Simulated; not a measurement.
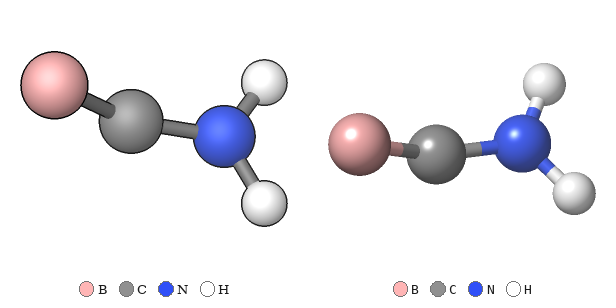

Two views of one molecule.

Computed geometry: PBE0-D4/def2-TZVP optimisation. No frequency run is at hand to confirm it as a minimum.

Count the atoms of each element.

Answer. CH₂BN, 5 atoms: 1 carbon, 2 hydrogen, 1 boron and 1 nitrogen.

How many bonds of each kind are drawn?

Answer. 2 N–H, 1 C–B, 1 C–N. Sticks follow a distance rule.

More results for the same structure follow; atom numbers are the same in all pictures, views and colours differ.

### Geometry

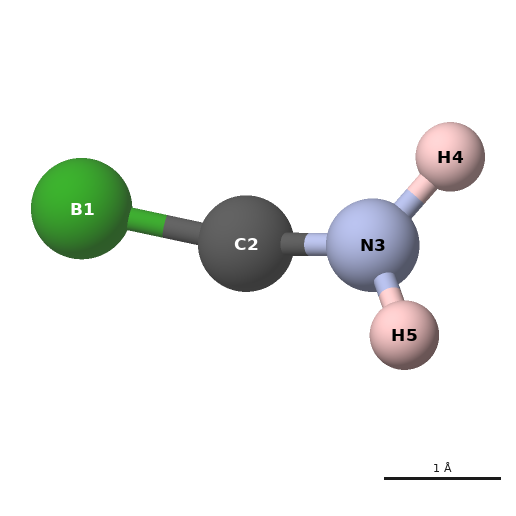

No frequency run is at hand to confirm it as a minimum.

Which atoms are bonded, and how long are the bonds?

```json
{"bond": "B1–C2", "length (Å)": "1.463"}
{"bond": "C2–N3", "length (Å)": "1.275"}
{"bond": "N3–H4", "length (Å)": "1.018"}
{"bond": "N3–H5", "length (Å)": "1.018"}
```

### Electronic properties

No frequency run is at hand to confirm it as a minimum. Properties computed with RKS PBE0-D4/def2-TZVPP.

What does the calculation give?

- HOMO energy (Kohn–Sham orbital): −5.81 eV
- LUMO energy (Kohn–Sham orbital): −3.21 eV
- HOMO–LUMO gap: 2.60 eV

### Dipole moment

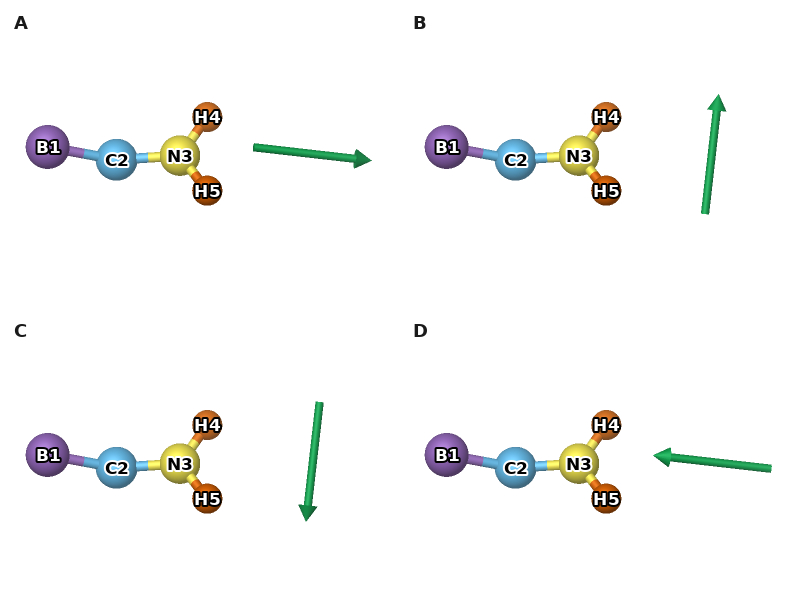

The same molecule four times, each with an arrow. No frequency run is at hand to confirm it as a minimum. Level of theory: RKS PBE0-D4/def2-TZVP.

Which arrow points along the dipole moment, from the negative to the positive end?

Answer. A. The dipole moment is 5.87 D; it points from the side of B1 to the side of H4, H5 (the outermost atoms at the two ends).

### Charges

The questions are on Mulliken charges. No frequency run is at hand to confirm it as a minimum. Method: RKS PBE0-D4/def2-TZVP.

Give the Mulliken charges atom by atom.

| atom | value (e) |
| --- | --- |
| B1 | −0.20 |
| C2 | −0.05 |
| N3 | −0.29 |
| H4 | 0.27 |
| H5 | 0.27 |

Mulliken values depend strongly on the basis set and can even reverse the polarity of a bond.

Wall time of the runs with 5 atoms in the input: PBE0-D4/def2-TZVPP, 0.75 s; PBE0-D4/def2-TZVP, 7.5 s. They ran on 2 threads of Arm Neoverse V2. Launch command: `dft run in.yaml --threads 2 --pin off --events-out ev --progress --plain --max-ram 4352MiB`. The times give a sense of scale, and aren't a controlled comparison. The hosts were shared with other jobs. The program was a development build.
